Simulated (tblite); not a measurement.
# Molecular dynamics of AlBr$_{2}$

AlBr$_{2}$, multiplicity 2, computed with GFN2-xTB, R-SCC, ALPB solvent octanol (tblite 0.8.0).

The geometry was optimised with GFN2-xTB.

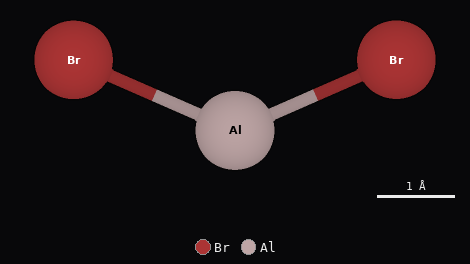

**Figure 1.** The structure as given in the input (ball-and-stick view, seen on its broad side). Sticks mark near contacts.

**Input file (xtb_job.py)**
```python
import json
import numpy as np
from ase.io import read
from tblite.ase import TBLite
from ase.units import kJ, mol as mol_
from ase.units import Debye
from ase import units
from ase.md.velocitydistribution import MaxwellBoltzmannDistribution, Stationary, ZeroRotation
from ase.md.andersen import Andersen

system = read("input.xyz")
start = system.get_positions()

system.calc = TBLite(
    method="GFN2-xTB",
    charge=0,
    multiplicity=2,
    solvation=("alpb", "octanol"),
    verbosity=0,
)
MaxwellBoltzmannDistribution(system, temperature_K=150, rng=np.random.default_rng(543))
Stationary(system)
ZeroRotation(system)
dyn = Andersen(system, timestep=1.0 * units.fs, temperature_K=300, andersen_prob=0.002, rng=np.random.RandomState(543), trajectory="md.traj", logfile="-", loginterval=10)
dyn.run(200)
print(f"E: {system.get_potential_energy() / (kJ / mol_):.6f} kJ/mol")
print(f"Dipole: {np.linalg.norm(system.get_dipole_moment()) / Debye:.4f} D")
print("Charges:", np.round(system.get_charges(), 4))
print("Final positions (angstrom):")
for a in system:
    print(f"{a.symbol:<2} {a.x:12.6f} {a.y:12.6f} {a.z:12.6f}")
json.dump(dict(energy=system.get_potential_energy(), forces=system.get_forces().tolist(), dipole=system.get_dipole_moment().tolist(), charges=system.get_charges().tolist(),
               symbols=system.get_chemical_symbols(), start=start.tolist(), final=system.positions.tolist()), open("results.json", "w"))
```

**File input.xyz**
```
3

Br     0.731756     1.884421     0.598400
Al     0.461104    -0.367530     0.206922
Br    -1.203760    -1.581692    -0.818522
```

Machine: 1 thread of Arm Neoverse V2, 24 GiB of memory available, shared host.

Run as:
```bash
python xtb_job.py
```

**The program's output**
```
Time[ps]      Etot[eV]     Epot[eV]     Ekin[eV]    T[K]
0.0000        -253.4925    -253.5370       0.0444   114.6
0.0100        -253.4925    -253.5258       0.0333    85.8
0.0200        -253.4925    -253.5057       0.0131    33.9
0.0300        -253.4696    -253.4981       0.0284    73.3
0.0400        -253.4696    -253.5093       0.0397   102.3
0.0500        -253.4697    -253.5297       0.0600   154.8
0.0600        -253.4697    -253.5357       0.0660   170.2
0.0700        -253.3862    -253.4948       0.1085   279.9
0.0800        -253.3862    -253.4524       0.0662   170.7
0.0900        -253.3862    -253.4708       0.0846   218.1
0.1000        -253.3735    -253.5147       0.1412   364.3
0.1100        -253.3735    -253.5282       0.1547   399.1
0.1200        -253.3734    -253.4887       0.1153   297.3
0.1300        -253.3734    -253.4449       0.0715   184.3
0.1400        -253.3734    -253.4455       0.0721   186.0
0.1500        -253.3734    -253.4904       0.1170   301.7
0.1600        -253.3735    -253.5301       0.1566   403.8
0.1700        -253.3735    -253.5055       0.1320   340.5
0.1800        -253.3734    -253.4480       0.0746   192.5
0.1900        -253.3830    -253.4621       0.0790   203.9
0.2000        -253.3831    -253.5259       0.1428   368.3
E: -24461.531401 kJ/mol
Dipole: 3.0811 D
Charges: [-0.2062  0.4157 -0.2095]
Final positions (angstrom):
Br     0.702888     1.618973     0.958418
Al     0.592971    -0.421667    -0.031804
Br    -1.219420    -1.297963    -1.097929
```

**Trajectory as extended XYZ (Å, eV, eV/Å), 21 frames, from step=0 to step=200**
```
3
Properties=species:S:1:pos:R:3:forces:R:3 step=0 time_fs=0.0 energy=-253.53698 temperature=114.6
Br    0.7318    1.8844    0.5984    0.0007   0.0009   0.0008
Al    0.4611   -0.3675    0.2069    0.0008   0.0004  -0.0008
Br   -1.2038   -1.5817   -0.8185   -0.0014  -0.0014   0.0001
3
Properties=species:S:1:pos:R:3:forces:R:3 step=10 time_fs=10.0 energy=-253.52582 temperature=85.8
Br    0.7280    1.8940    0.5974   -0.0256  -0.3994  -0.0573
Al    0.4952   -0.3987    0.2218   -0.2037   0.2587  -0.0828
Br   -1.2115   -1.5807   -0.8226    0.2293   0.1406   0.1401
3
Properties=species:S:1:pos:R:3:forces:R:3 step=20 time_fs=20.0 energy=-253.50567 temperature=33.9
Br    0.7240    1.8989    0.5958   -0.0301  -0.6274  -0.0846
Al    0.5221   -0.4209    0.2337   -0.3609   0.3970  -0.1523
Br   -1.2166   -1.5781   -0.8250    0.3910   0.2304   0.2369
3
Properties=species:S:1:pos:R:3:forces:R:3 step=30 time_fs=30.0 energy=-253.49808 temperature=73.3
Br    0.7196    1.8964    0.5974   -0.0249  -0.6735  -0.0889
Al    0.5364   -0.4294    0.2371   -0.4245   0.4142  -0.1820
Br   -1.2170   -1.5728   -0.8277    0.4494   0.2593   0.2710
3
Properties=species:S:1:pos:R:3:forces:R:3 step=40 time_fs=40.0 energy=-253.50932 temperature=102.3
Br    0.7149    1.8859    0.6147   -0.0185  -0.5656  -0.0828
Al    0.5359   -0.4233    0.2217   -0.3742   0.3396  -0.1535
Br   -1.2122   -1.5644   -0.8398    0.3927   0.2260   0.2364
3
Properties=species:S:1:pos:R:3:forces:R:3 step=50 time_fs=50.0 energy=-253.52969 temperature=154.8
Br    0.7100    1.8688    0.6310   -0.0062  -0.2755  -0.0434
Al    0.5223   -0.4053    0.2009   -0.2140   0.1486  -0.0898
Br   -1.2027   -1.5533   -0.8490    0.2202   0.1269   0.1332
3
Properties=species:S:1:pos:R:3:forces:R:3 step=60 time_fs=60.0 energy=-253.53568 temperature=170.2
Br    0.7050    1.8485    0.6468    0.0167   0.1506   0.0313
Al    0.5013   -0.3823    0.1769    0.0309  -0.1158  -0.0043
Br   -1.1906   -1.5408   -0.8568   -0.0476  -0.0348  -0.0270
3
Properties=species:S:1:pos:R:3:forces:R:3 step=70 time_fs=70.0 energy=-253.49476 temperature=279.9
Br    0.7003    1.8116    0.6632    0.0862   1.0275   0.2340
Al    0.4815   -0.3516    0.1524    0.3074  -0.7774   0.0001
Br   -1.1792   -1.5143   -0.8649   -0.3936  -0.2501  -0.2341
3
Properties=species:S:1:pos:R:3:forces:R:3 step=80 time_fs=80.0 energy=-253.45238 temperature=170.7
Br    0.6966    1.7867    0.6823    0.1153   1.3841   0.3459
Al    0.4728   -0.3470    0.1280    0.6225  -0.9119   0.0933
Br   -1.1726   -1.4909   -0.8758   -0.7379  -0.4723  -0.4393
3
Properties=species:S:1:pos:R:3:forces:R:3 step=90 time_fs=90.0 energy=-253.47081 temperature=218.1
Br    0.6943    1.7775    0.7054    0.0664   0.9151   0.2446
Al    0.4861   -0.3728    0.1074    0.8180  -0.3589   0.2784
Br   -1.1747   -1.4730   -0.8920   -0.8843  -0.5562  -0.5230
3
Properties=species:S:1:pos:R:3:forces:R:3 step=100 time_fs=100.0 energy=-253.51470 temperature=364.3
Br    0.6927    1.7756    0.7314    0.0169   0.2065   0.0613
Al    0.5274   -0.4152    0.0963    0.5857   0.1608   0.2932
Br   -1.1871   -1.4568   -0.9142   -0.6026  -0.3673  -0.3545
3
Properties=species:S:1:pos:R:3:forces:R:3 step=110 time_fs=110.0 energy=-253.52822 temperature=399.1
Br    0.6914    1.7760    0.7582    0.0131  -0.3268  -0.0828
Al    0.5883   -0.4532    0.0949   -0.0357   0.3528   0.0801
Br   -1.2064   -1.4443   -0.9405    0.0226  -0.0260   0.0027
3
Properties=species:S:1:pos:R:3:forces:R:3 step=120 time_fs=120.0 energy=-253.48872 temperature=297.3
Br    0.6902    1.7727    0.7840    0.0376  -0.6325  -0.1693
Al    0.6483   -0.4790    0.0964   -0.5910   0.4135  -0.1248
Br   -1.2255   -1.4323   -0.9668    0.5534   0.2190   0.2941
3
Properties=species:S:1:pos:R:3:forces:R:3 step=130 time_fs=130.0 energy=-253.44486 temperature=184.3
Br    0.6896    1.7619    0.8078    0.0611  -0.7326  -0.2040
Al    0.6879   -0.4902    0.0937   -0.8849   0.4091  -0.2334
Br   -1.2382   -1.4177   -0.9897    0.8237   0.3235   0.4374
3
Properties=species:S:1:pos:R:3:forces:R:3 step=140 time_fs=140.0 energy=-253.44553 temperature=186.0
Br    0.6896    1.7425    0.8292    0.0661  -0.6403  -0.1861
Al    0.6966   -0.4871    0.0829   -0.9212   0.3119  -0.2671
Br   -1.2411   -1.3994   -1.0075    0.8552   0.3284   0.4532
3
Properties=species:S:1:pos:R:3:forces:R:3 step=150 time_fs=150.0 energy=-253.49042 temperature=301.7
Br    0.6904    1.7155    0.8484    0.0529  -0.3711  -0.1096
Al    0.6732   -0.4730    0.0628   -0.7021   0.1289  -0.2336
Br   -1.2340   -1.3771   -1.0199    0.6492   0.2423   0.3432
3
Properties=species:S:1:pos:R:3:forces:R:3 step=160 time_fs=160.0 energy=-253.53005 temperature=403.8
Br    0.6919    1.6841    0.8664    0.0379   0.0124   0.0207
Al    0.6255   -0.4543    0.0346   -0.1775  -0.0337  -0.0836
Br   -1.2194   -1.3521   -1.0283    0.1396   0.0213   0.0629
3
Properties=species:S:1:pos:R:3:forces:R:3 step=170 time_fs=170.0 energy=-253.50552 temperature=340.5
Br    0.6938    1.6529    0.8846    0.0368   0.3990   0.1750
Al    0.5724   -0.4364    0.0040    0.6316  -0.0438   0.2227
Br   -1.2034   -1.3270   -1.0362   -0.6684  -0.3552  -0.3977
3
Properties=species:S:1:pos:R:3:forces:R:3 step=180 time_fs=180.0 energy=-253.44802 temperature=192.5
Br    0.6962    1.6265    0.9050    0.0499   0.7227   0.3263
Al    0.5413   -0.4199   -0.0189    1.2196  -0.0767   0.4255
Br   -1.1953   -1.3061   -1.0488   -1.2695  -0.6460  -0.7518
3
Properties=species:S:1:pos:R:3:forces:R:3 step=190 time_fs=190.0 energy=-253.46206 temperature=203.9
Br    0.6992    1.6093    0.9293    0.0616   0.8884   0.4207
Al    0.5510   -0.4084   -0.0285    0.9403  -0.3838   0.1735
Br   -1.2015   -1.2928   -1.0699   -1.0018  -0.5045  -0.5942
3
Properties=species:S:1:pos:R:3:forces:R:3 step=200 time_fs=200.0 energy=-253.52591 temperature=368.3
Br    0.7029    1.6190    0.9584    0.0376   0.3516   0.1766
Al    0.5930   -0.4217   -0.0318    0.1923  -0.2180  -0.0324
Br   -1.2194   -1.2980   -1.0979   -0.2299  -0.1336  -0.1442
```

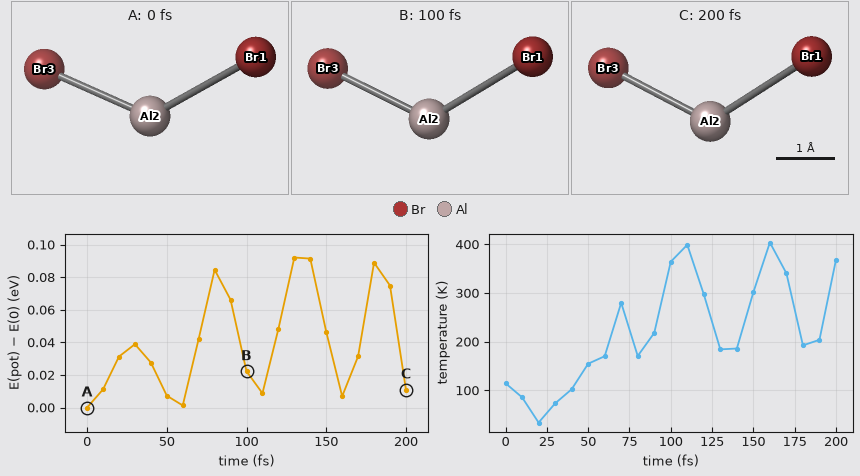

**Figure 2.** Frames of the molecular dynamics (ball-and-stick, seen at a tilt) above the curves, on which the letters mark them. The trajectory kept here has 21 frames over 200 fs. The temperature starts at 115 K, ranges from 34 to 404 K and averages 295 K over the second half. The potential energy ends 0.011 eV above its first value. After an unweighted best fit of the last frame on the first, the root-mean-square displacement is 0.08 Å.

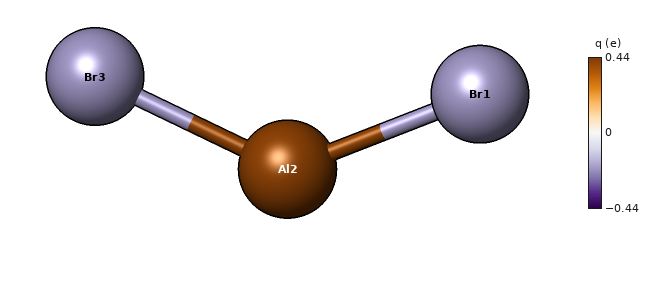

**Figure 3.** Mulliken charges, as the colour of each atom (ball-and-stick view, seen at a tilt; atoms are numbered from 1 in the order of the input). By element: Br −0.21 and Al +0.42 e.

**Summary**

| quantity | value |
| --- | --- |
| outcome | finished |
| mean temperature over the second half | 295 K |
| trajectory | 21 frames kept, 200 fs |
| potential energy (last step) | −9.316905 hartree |
| largest force (last step) | 0.395 eV/Å |
| dipole moment (last step) | 3.08 D |
| wall time | 0.99 s |
| peak memory | 0.089 GiB |

**Remarks**

So short a trajectory is not equilibrated.
